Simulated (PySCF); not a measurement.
## Geometry relaxation of C4H12ClGeO4 (charge −1) (part 1 of 2)

System: C4H12ClGeO4, charge −1.
Method: PBE0-D3(BJ)/ma-def2-SVP geometry optimisation, gas phase (PySCF 2.14.0).

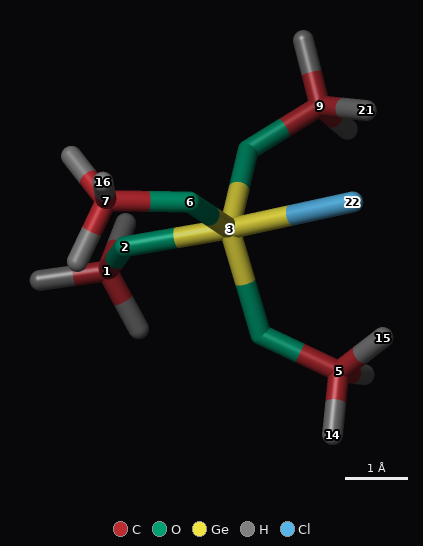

Fig. 1: The input geometry (stick view, seen at a tilt; atoms are numbered from 1 in the order of the input). Sticks mark near contacts.

The input:
```
{"job": {"xc": "PBE0", "basis": "ma-def2-SVP", "d3": "d3bj", "grid": 1, "kind": "geom"}, "charge": -1, "multiplicity": 1}
C     -0.736710    -0.018072     2.273800
O      0.332715    -0.356512     1.451835
Ge     0.320407    -0.101712    -0.357213
O     -1.213645    -1.120950    -0.523893
C     -2.016544    -1.347935    -1.640506
O      2.015734    -0.797593    -0.495150
C      2.775280    -1.246722     0.582567
O      0.000663     1.706449    -0.144325
C     -0.229474     2.691994    -1.103531
H     -1.656190    -0.527842     1.972070
H     -0.923365     1.060249     2.268737
H     -0.477392    -0.329340     3.294412
H     -2.933541    -0.747449    -1.574010
H     -2.289692    -2.410353    -1.658315
H     -1.505983    -1.097240    -2.573569
H      3.731884    -1.591575     0.171230
H      2.960744    -0.450374     1.307853
H      2.287290    -2.072986     1.105712
H     -1.287493     2.986001    -1.091397
H      0.384403     3.567532    -0.858098
H      0.025076     2.353523    -2.110707
Cl     0.629528     0.065093    -2.640030
```

The first line tells a small driver script what to run in PySCF; the rest is the geometry in Å.

Launch command:
```bash
OMP_NUM_THREADS=1 python <driver script> task.json out
```

What the program printed:
```
step   0  E = -2996.25017744  max force = 0.013580
step   1  E = -2996.25253759  max force = 0.022151
step   2  E = -2996.25452781  max force = 0.006734
step   3  E = -2996.25477448  max force = 0.003393
step   4  E = -2996.25505462  max force = 0.002723
step   5  E = -2996.25517076  max force = 0.001843
step   6  E = -2996.25521923  max force = 0.001079
step   7  E = -2996.25530425  max force = 0.001520
step   8  E = -2996.25538660  max force = 0.003946
step   9  E = -2996.25556875  max force = 0.006068
step  10  E = -2996.25538500  max force = 0.012261
step  11  E = -2996.25620459  max force = 0.004619
step  12  E = -2996.25639386  max force = 0.002914
step  13  E = -2996.25658656  max force = 0.000513
step  14  E = -2996.25661383  max force = 0.000617
step  15  E = -2996.25668371  max force = 0.001407
step  16  E = -2996.25673915  max force = 0.001684
step  17  E = -2996.25677500  max force = 0.001183
step  18  E = -2996.25679954  max force = 0.000474
step  19  E = -2996.25680541  max force = 0.000358
optimisation converged
```

Trajectory as extended XYZ (Å, eV, eV/Å), 20 frames, from step=0 to step=19:
```
22
Properties=species:S:1:pos:R:3:forces:R:3 step=0 energy=-81532.12019
C    -0.7367   -0.0181    2.2738    0.6488  -0.2088  -0.4278
O     0.3327   -0.3565    1.4518    0.0039  -0.0064  -0.0265
Ge    0.3204   -0.1017   -0.3572   -0.1352   0.0415   0.2019
O    -1.2136   -1.1209   -0.5239    0.5132   0.3192   0.1240
C    -2.0165   -1.3479   -1.6405    0.4707   0.1558   0.5728
O     2.0157   -0.7976   -0.4951   -0.4262   0.1652   0.1181
C     2.7753   -1.2467    0.5826   -0.4151   0.2255  -0.4254
O     0.0007    1.7065   -0.1443    0.1182  -0.6119  -0.0055
C    -0.2295    2.6920   -1.1035    0.1250  -0.5774   0.4806
H    -1.6562   -0.5278    1.9721   -0.4162  -0.2023  -0.0755
H    -0.9234    1.0602    2.2687   -0.1206   0.4407   0.0503
H    -0.4774   -0.3293    3.2944   -0.0671  -0.0271   0.3357
H    -2.9335   -0.7474   -1.5740   -0.3521   0.1352  -0.0558
H    -2.2897   -2.4104   -1.6583   -0.1716  -0.2912  -0.0945
H    -1.5060   -1.0972   -2.5736    0.0825   0.0257  -0.3364
H     3.7319   -1.5916    0.1712    0.3160  -0.1329  -0.0137
H     2.9607   -0.4504    1.3078    0.1494   0.2075   0.3713
H     2.2873   -2.0730    1.1057   -0.0679  -0.3254   0.3042
H    -1.2875    2.9860   -1.0914   -0.3168   0.1894  -0.0537
H     0.3844    3.5675   -0.8581    0.1176   0.3339  -0.0022
H     0.0251    2.3535   -2.1107    0.0654  -0.0029  -0.3433
Cl    0.6295    0.0651   -2.6400   -0.1220   0.1465  -0.6983
22
Properties=species:S:1:pos:R:3:forces:R:3 step=1 energy=-81532.18441
C    -0.7340    0.0017    2.1936    0.0207  -0.0055   0.0529
O     0.3502   -0.3493    1.4153   -0.0499  -0.0003   0.1509
Ge    0.3283   -0.0926   -0.4058    0.4079  -0.1807   0.1273
O    -1.0762   -1.1407   -0.5392   -0.9659  -0.6452  -0.3035
C    -1.9342   -1.4118   -1.5983   -0.0280  -0.0041  -0.0769
O     1.9647   -0.7545   -0.5568    0.6186  -0.2275  -0.0190
C     2.6968   -1.2046    0.5433    0.1564  -0.0573  -0.0153
O     0.0317    1.6232   -0.1586   -0.1821   1.1391  -0.0577
C    -0.2227    2.6665   -1.0404    0.0044   0.0448  -0.0896
H    -1.6692   -0.5124    1.8838    0.0364   0.0085  -0.0094
H    -0.9360    1.0945    2.1780    0.0111  -0.0366  -0.0203
H    -0.5336   -0.2832    3.2481   -0.0243   0.0137  -0.0311
H    -2.8738   -0.8250   -1.5171    0.0488  -0.0202   0.0368
H    -2.2082   -2.4852   -1.5854    0.0109   0.0408   0.0561
H    -1.4826   -1.1857   -2.5798   -0.0204  -0.0140   0.0523
H     3.6733   -1.5643    0.1628   -0.0387   0.0142   0.0096
H     2.8867   -0.4124    1.2917   -0.0272  -0.0250  -0.0540
H     2.2054   -2.0370    1.0808   -0.0006   0.0454  -0.0462
H    -1.2908    2.9679   -1.0050    0.0415  -0.0330   0.0406
H     0.3843    3.5502   -0.7593   -0.0320  -0.0492   0.0456
H     0.0184    2.4068   -2.0857   -0.0164   0.0159   0.0588
Cl    0.5113    0.1703   -2.8329    0.0288  -0.0239   0.0922
22
Properties=species:S:1:pos:R:3:forces:R:3 step=2 energy=-81532.23857
C    -0.7786    0.0081    2.2057   -0.1663   0.0539   0.0348
O     0.3220   -0.3481    1.4550    0.2347  -0.0605  -0.3463
Ge    0.3349   -0.1058   -0.3744   -0.0894   0.0652  -0.1176
O    -1.1245   -1.1637   -0.5458    0.0953   0.0193   0.0984
C    -1.9769   -1.4283   -1.6093    0.0825   0.0886   0.0497
O     2.0056   -0.7677   -0.5435   -0.0734   0.0155   0.1219
C     2.7748   -1.2228    0.5281   -0.1042   0.0435  -0.0196
O     0.0296    1.6649   -0.1593    0.0455  -0.0933   0.0743
C    -0.2179    2.7033   -1.0470   -0.0089  -0.1243   0.0258
H    -1.7022   -0.5133    1.8770    0.0236   0.0070   0.0042
H    -0.9835    1.0986    2.1672    0.0112  -0.0200  -0.0061
H    -0.6062   -0.2613    3.2680    0.0296  -0.0048  -0.0297
H    -2.9041   -0.8243   -1.5331   -0.0093   0.0086  -0.0172
H    -2.2702   -2.4949   -1.5779   -0.0048  -0.0097  -0.0005
H    -1.5176   -1.2223   -2.5896    0.0262   0.0086  -0.0229
H     3.7424   -1.5679    0.1164   -0.0166   0.0038   0.0137
H     2.9745   -0.4361    1.2772    0.0121   0.0231   0.0203
H     2.3037   -2.0639    1.0667   -0.0066  -0.0311   0.0151
H    -1.2868    2.9970   -1.0149   -0.0122   0.0091  -0.0169
H     0.3801    3.5865   -0.7509    0.0045   0.0097   0.0005
H     0.0335    2.4478   -2.0890    0.0142  -0.0209  -0.0251
Cl    0.5573    0.1367   -2.7936   -0.0876   0.0085   0.1430
22
Properties=species:S:1:pos:R:3:forces:R:3 step=3 energy=-81532.24528
C    -0.7142   -0.0271    2.2100   -0.1082   0.0274   0.0674
O     0.3709   -0.3682    1.4278   -0.1465   0.0681  -0.1072
Ge    0.3281   -0.1023   -0.3875    0.0280   0.0409  -0.1745
O    -1.1349   -1.1531   -0.5533    0.1184   0.0269   0.1528
C    -1.9805   -1.3970   -1.6252    0.0081   0.0397  -0.0012
O     1.9983   -0.7641   -0.5265    0.0134   0.0101  -0.1437
C     2.7344   -1.2076    0.5716   -0.0083   0.0027  -0.0107
O     0.0224    1.6667   -0.1711    0.0470  -0.1386   0.1402
C    -0.2314    2.6890   -1.0732   -0.0237  -0.0333  -0.0024
H    -1.6410   -0.5528    1.9004    0.0112   0.0035   0.0033
H    -0.9269    1.0617    2.1871    0.0038  -0.0072  -0.0013
H    -0.5087   -0.3063    3.2632    0.0060   0.0023  -0.0018
H    -2.9000   -0.7805   -1.5546   -0.0118   0.0074  -0.0169
H    -2.2885   -2.4599   -1.6047   -0.0124  -0.0081   0.0002
H    -1.5069   -1.1895   -2.5990   -0.0177  -0.0131   0.0033
H     3.7126   -1.5588    0.1933    0.0147  -0.0042  -0.0160
H     2.9137   -0.4119    1.3172    0.0056  -0.0115   0.0004
H     2.2462   -2.0425    1.1059    0.0132   0.0037   0.0025
H    -1.3019    2.9776   -1.0474   -0.0117   0.0109  -0.0151
H     0.3620    3.5799   -0.7907   -0.0002   0.0147   0.0019
H     0.0227    2.4167   -2.1108   -0.0021   0.0205   0.0086
Cl    0.5135    0.1525   -2.7994    0.0731  -0.0626   0.1101
22
Properties=species:S:1:pos:R:3:forces:R:3 step=4 energy=-81532.25291
C    -0.7545   -0.0082    2.1764    0.0083  -0.0094   0.0422
O     0.3484   -0.3585    1.4195    0.0185  -0.0382   0.1400
Ge    0.3419   -0.1091   -0.3914    0.0166   0.0466  -0.1153
O    -1.1182   -1.1540   -0.5292   -0.0628  -0.0849  -0.0586
C    -1.9723   -1.3947   -1.5946   -0.0128  -0.0029  -0.0260
O     2.0095   -0.7660   -0.5468    0.0264  -0.0174  -0.0139
C     2.7527   -1.2104    0.5455    0.0118  -0.0057   0.0146
O     0.0361    1.6487   -0.1490    0.0194   0.1090  -0.0258
C    -0.2264    2.6754   -1.0430   -0.0060   0.0025  -0.0193
H    -1.6745   -0.5379    1.8548    0.0134  -0.0043  -0.0079
H    -0.9661    1.0801    2.1369    0.0096  -0.0031  -0.0083
H    -0.5676   -0.2757    3.2356   -0.0018   0.0027   0.0068
H    -2.8851   -0.7673   -1.5262   -0.0019   0.0058  -0.0061
H    -2.2927   -2.4541   -1.5661   -0.0149   0.0022  -0.0026
H    -1.5012   -1.1998   -2.5724   -0.0206  -0.0141   0.0008
H     3.7289   -1.5584    0.1587    0.0125  -0.0061   0.0033
H     2.9369   -0.4167    1.2923   -0.0041  -0.0070  -0.0025
H     2.2715   -2.0486    1.0816    0.0010   0.0072  -0.0018
H    -1.2991    2.9576   -1.0168   -0.0038   0.0006  -0.0059
H     0.3608    3.5691   -0.7550   -0.0089   0.0098  -0.0033
H     0.0297    2.4128   -2.0827   -0.0025   0.0207   0.0005
Cl    0.5312    0.1381   -2.7951    0.0026  -0.0139   0.0890
22
Properties=species:S:1:pos:R:3:forces:R:3 step=5 energy=-81532.25607
C    -0.7482   -0.0139    2.1941    0.0012   0.0002  -0.0027
O     0.3502   -0.3601    1.4288    0.0152  -0.0108  -0.0005
Ge    0.3402   -0.1064   -0.3873   -0.0300   0.0390  -0.0948
O    -1.1239   -1.1525   -0.5370   -0.0052  -0.0451  -0.0099
C    -1.9762   -1.3924   -1.6054   -0.0060   0.0223   0.0132
O     2.0086   -0.7670   -0.5432    0.0085  -0.0103   0.0255
C     2.7534   -1.2138    0.5476    0.0013  -0.0008   0.0034
O     0.0342    1.6571   -0.1556    0.0309   0.0299   0.0157
C    -0.2288    2.6808   -1.0542   -0.0225  -0.0128   0.0038
H    -1.6681   -0.5455    1.8759    0.0010  -0.0018  -0.0010
H    -0.9617    1.0739    2.1565   -0.0003   0.0009  -0.0015
H    -0.5548   -0.2824    3.2521    0.0039   0.0017  -0.0026
H    -2.8846   -0.7579   -1.5431    0.0024   0.0060  -0.0067
H    -2.3060   -2.4488   -1.5730   -0.0036   0.0027   0.0083
H    -1.5029   -1.2066   -2.5836    0.0043  -0.0054   0.0007
H     3.7292   -1.5629    0.1598    0.0001  -0.0004   0.0004
H     2.9393   -0.4215    1.2952   -0.0005  -0.0003   0.0002
H     2.2717   -2.0516    1.0835   -0.0012  -0.0005  -0.0005
H    -1.3031    2.9581   -1.0335   -0.0013  -0.0031  -0.0053
H     0.3517    3.5789   -0.7661   -0.0032  -0.0008   0.0060
H     0.0323    2.4194   -2.0928    0.0056   0.0007   0.0020
Cl    0.5376    0.1374   -2.7855   -0.0006  -0.0112   0.0462
22
Properties=species:S:1:pos:R:3:forces:R:3 step=6 energy=-81532.25739
C    -0.7392   -0.0168    2.1923    0.0104  -0.0019  -0.0128
O     0.3572   -0.3616    1.4234   -0.0182  -0.0055   0.0001
Ge    0.3423   -0.1069   -0.3931   -0.0309   0.0309  -0.0555
O    -1.1266   -1.1507   -0.5408    0.0291  -0.0249   0.0036
C    -1.9811   -1.3866   -1.6082   -0.0048   0.0251   0.0198
O     2.0119   -0.7702   -0.5416    0.0006  -0.0053   0.0073
C     2.7518   -1.2165    0.5530    0.0029  -0.0006  -0.0029
O     0.0362    1.6580   -0.1570    0.0387   0.0006   0.0044
C    -0.2330    2.6816   -1.0536   -0.0257  -0.0189   0.0094
H    -1.6581   -0.5525    1.8786   -0.0051  -0.0007   0.0031
H    -0.9560    1.0702    2.1523   -0.0038   0.0020   0.0012
H    -0.5401   -0.2818    3.2500    0.0006   0.0013   0.0015
H    -2.8791   -0.7365   -1.5548    0.0035   0.0060  -0.0089
H    -2.3287   -2.4369   -1.5649   -0.0036   0.0033   0.0076
H    -1.5034   -1.2193   -2.5874    0.0078  -0.0040  -0.0046
H     3.7292   -1.5669    0.1700   -0.0017   0.0004  -0.0035
H     2.9349   -0.4236    1.3006   -0.0006  -0.0006  -0.0009
H     2.2671   -2.0531    1.0877   -0.0004  -0.0007  -0.0006
H    -1.3100    2.9485   -1.0375   -0.0007  -0.0028  -0.0079
H     0.3371    3.5844   -0.7594   -0.0029  -0.0014   0.0045
H     0.0356    2.4268   -2.0918    0.0086  -0.0042  -0.0060
Cl    0.5419    0.1327   -2.7849   -0.0039   0.0015   0.0410
22
Properties=species:S:1:pos:R:3:forces:R:3 step=7 energy=-81532.25970
C    -0.7246   -0.0341    2.1918    0.0381  -0.0046  -0.0371
O     0.3700   -0.3713    1.4161   -0.0470   0.0370   0.0014
Ge    0.3510   -0.1035   -0.4001   -0.0241  -0.0212   0.0782
O    -1.1316   -1.1363   -0.5399    0.0756  -0.0031   0.0004
C    -1.9903   -1.3530   -1.6069   -0.0104   0.0214   0.0132
O     2.0221   -0.7766   -0.5380   -0.0268   0.0142  -0.0008
C     2.7548   -1.2268    0.5600    0.0003  -0.0009  -0.0225
O     0.0448    1.6641   -0.1584    0.0594  -0.0609   0.0238
C    -0.2467    2.6744   -1.0620   -0.0323   0.0107  -0.0011
H    -1.6391   -0.5815    1.8866   -0.0131   0.0020   0.0081
H    -0.9522    1.0504    2.1474   -0.0124   0.0061   0.0076
H    -0.5131   -0.2917    3.2488   -0.0070   0.0024   0.0101
H    -2.8435   -0.6430   -1.5925    0.0060   0.0050  -0.0128
H    -2.4082   -2.3752   -1.5260   -0.0064   0.0047   0.0060
H    -1.4937   -1.2574   -2.5865    0.0050  -0.0052  -0.0114
H     3.7332   -1.5798    0.1815   -0.0047   0.0022  -0.0032
H     2.9361   -0.4360    1.3100    0.0011   0.0023   0.0005
H     2.2644   -2.0626    1.0907   -0.0009  -0.0030   0.0001
H    -1.3336    2.8997   -1.0722    0.0009  -0.0038  -0.0079
H     0.2806    3.5991   -0.7564   -0.0050  -0.0008   0.0075
H     0.0547    2.4302   -2.0940    0.0052   0.0057   0.0026
Cl    0.5549    0.1330   -2.7670   -0.0015  -0.0101  -0.0629
22
Properties=species:S:1:pos:R:3:forces:R:3 step=8 energy=-81532.26194
C    -0.7090   -0.0265    2.1933    0.0424  -0.0051  -0.0405
O     0.3817   -0.3686    1.4145   -0.0615  -0.0083  -0.0132
Ge    0.3573   -0.1096   -0.4049   -0.0222  -0.0255   0.2029
O    -1.1358   -1.1297   -0.5447    0.0919  -0.0058   0.0393
C    -1.9909   -1.3251   -1.6182   -0.0321   0.0098  -0.0071
O     2.0271   -0.7909   -0.5387   -0.0397   0.0151   0.0004
C     2.7578   -1.2460    0.5583    0.0007   0.0048  -0.0223
O     0.0526    1.6581   -0.1504    0.0677  -0.0333  -0.0412
C    -0.2664    2.6625   -1.0512   -0.0332   0.0062  -0.0016
H    -1.6218   -0.5861    1.9054   -0.0168   0.0006   0.0094
H    -0.9462    1.0552    2.1325   -0.0082   0.0017   0.0040
H    -0.4865   -0.2636    3.2530   -0.0091  -0.0012   0.0088
H    -2.7873   -0.5523   -1.6562    0.0104   0.0020  -0.0090
H    -2.4881   -2.3073   -1.4999   -0.0049   0.0058   0.0129
H    -1.4726   -1.3128   -2.5916   -0.0063  -0.0103   0.0045
H     3.7356   -1.6003    0.1790   -0.0057   0.0000   0.0009
H     2.9406   -0.4579    1.3108    0.0009   0.0016   0.0005
H     2.2649   -2.0820    1.0862   -0.0005  -0.0055   0.0018
H    -1.3620    2.8392   -1.0869    0.0026  -0.0060  -0.0094
H     0.2104    3.6068   -0.7235   -0.0059  -0.0026   0.0074
H     0.0694    2.4450   -2.0787    0.0100  -0.0026  -0.0043
Cl    0.5593    0.1141   -2.7548    0.0196   0.0586  -0.1441
22
Properties=species:S:1:pos:R:3:forces:R:3 step=9 energy=-81532.26690
C    -0.6993   -0.0291    2.1865    0.0213   0.0023  -0.0146
O     0.3908   -0.3732    1.4089   -0.0282   0.0006  -0.0081
Ge    0.3707   -0.1073   -0.4113   -0.0470  -0.0520   0.3120
O    -1.1319   -1.1157   -0.5405    0.0681  -0.0139  -0.0201
C    -1.9924   -1.2953   -1.6125   -0.0289   0.0277  -0.0095
O     2.0347   -0.8028   -0.5421   -0.0285   0.0235  -0.0207
C     2.7613   -1.2693    0.5519   -0.0025   0.0009  -0.0034
O     0.0706    1.6604   -0.1459    0.0714  -0.0086  -0.0753
C    -0.2828    2.6562   -1.0437   -0.0359   0.0016  -0.0009
H    -1.6103   -0.5978    1.9098   -0.0052  -0.0013   0.0034
H    -0.9455    1.0501    2.1141    0.0000  -0.0023   0.0004
H    -0.4728   -0.2506    3.2490   -0.0044  -0.0030   0.0020
H    -2.7026   -0.4493   -1.7258    0.0165  -0.0027  -0.0063
H    -2.5920   -2.2077   -1.4289   -0.0012   0.0057   0.0088
H    -1.4684   -1.4111   -2.5764    0.0095  -0.0113   0.0010
H     3.7370   -1.6278    0.1711   -0.0036  -0.0007   0.0021
H     2.9485   -0.4873    1.3097    0.0009  -0.0014  -0.0006
H     2.2624   -2.1057    1.0741    0.0011  -0.0018   0.0009
H    -1.3853    2.7634   -1.1216    0.0066  -0.0088  -0.0081
H     0.1181    3.6229   -0.6817   -0.0061  -0.0067   0.0098
H     0.1047    2.4811   -2.0613    0.0149  -0.0102  -0.0040
Cl    0.5744    0.1181   -2.7504   -0.0187   0.0623  -0.1687
```

Timing: the PBE0-D3(BJ)/ma-def2-SVP geometry optimisation behind this (22 atoms in its input) took 15 min of wall time on one thread of Arm Neoverse V2, with a peak memory of 1.5 GiB. The host was shared with other jobs, which can slow a run.
